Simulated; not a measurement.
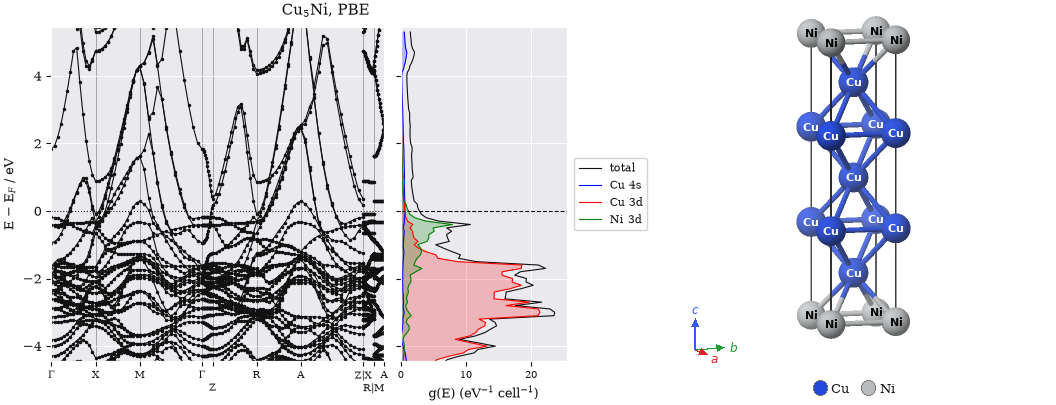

Band structure and density of states, beside the structure. Energies are counted from the Fermi level. The partial curves are projected on Löwdin-orthogonalised atomic shells; they sum to less than the total at higher energies, where shells without a projector contribute.

The material is Cu₅Ni, space group P4/mmm (No. 123), 6 atoms in the cell.

Level of theory: DFT PBE, scalar-relativistic, plane waves, PAW, no spin polarisation, 14×14×4 k mesh, 420 eV cutoff, Gaussian smearing of 0.1 eV.

Q: Does this material conduct, going by its bands?

A: A metal: 6 bands cross the Fermi level along this path.

Q: Where is the centre of the Cu 3d band?

A: Over the range shown, the centre of the Cu 3d weight lies 2.6 eV below the Fermi level, and the shell is essentially full.

Q: Which levels at Γ lie nearest to the Fermi level?

A: At Γ the nearest levels lie 0.19 eV below and 1.84 eV above the Fermi level.

Q: What is the density of states at the Fermi level?

A: The density of states at the Fermi level isn't well fixed here: it changes fast, and within 0.3 eV it runs from 2 to 5.9 per eV and cell.

The run has no spin polarisation, so a magnetic state may lie lower. The structure is an invented one, so it need not be a known or stable phase.

Time and hardware: the PBE single point behind this (6 atoms in its input) took 3.9 min of wall time on one thread of Intel Xeon at 2.5 GHz (Skylake/Cascade Lake), with a peak memory of 0.76 GiB. Command: `dft run input.yaml --threads 1 --pin off --max-ram 2560MiB --backend cpu --events-out ev --progress --plain --runs-dir out`. The host was shared, so the time is rough. The program was a development build.
